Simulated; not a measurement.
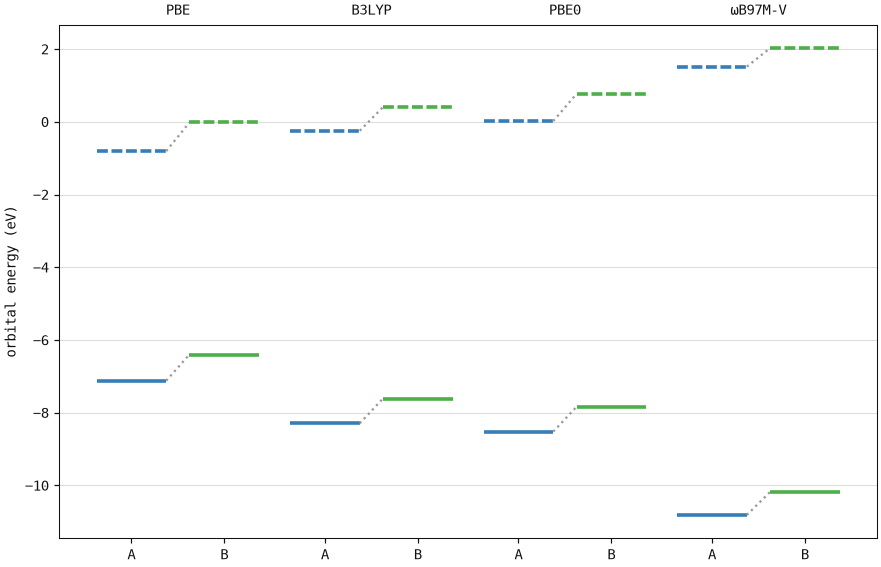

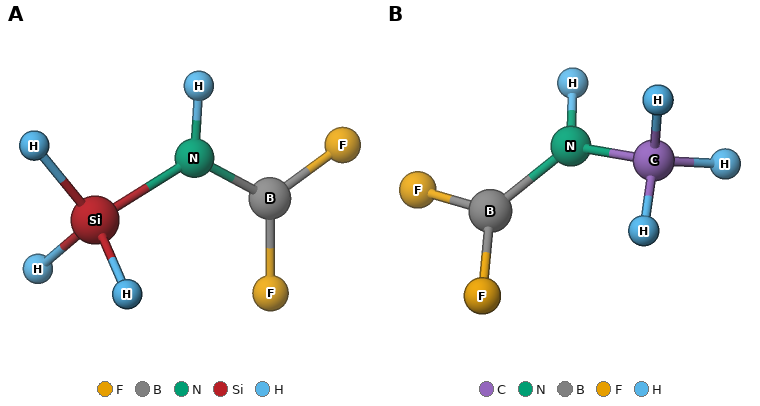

One change: A, BSiNH₄F₂ (SMILES FB(F)N[SiH3]), becomes B, CH₄BF₂N (SMILES CNB(F)F). SiH₃ on N is replaced by CH₃. HOMO (solid) and LUMO (dashed) computed in def2-TZVPP at PBE0-D4/def2-TZVP geometries, both minima by their frequencies, gas phase. Empty levels above zero depend strongly on the basis.

Q: What does the change do to HOMO and LUMO?

A: PBE: the HOMO rises by 0.72 eV, the LUMO rises by 0.79 eV, and the separation goes from 6.32 to 6.38 eV. B3LYP: the HOMO rises by 0.68 eV, the LUMO rises by 0.65 eV, and the separation goes from 8.05 to 8.02 eV. PBE0: the HOMO rises by 0.68 eV, the LUMO rises by 0.75 eV, and the separation goes from 8.54 to 8.61 eV. ωB97M-V: the HOMO rises by 0.63 eV, the LUMO rises by 0.51 eV, and the separation goes from 12.33 to 12.20 eV.

Q: Do the functionals agree on the effect?

A: They agree on the direction for both levels; the HOMO shift lies between 0.63 and 0.72 eV and the LUMO shift between 0.51 and 0.79 eV, while the separations themselves differ by up to 6.0 eV between functionals.

Caveats: one conformer of each flexible molecule.
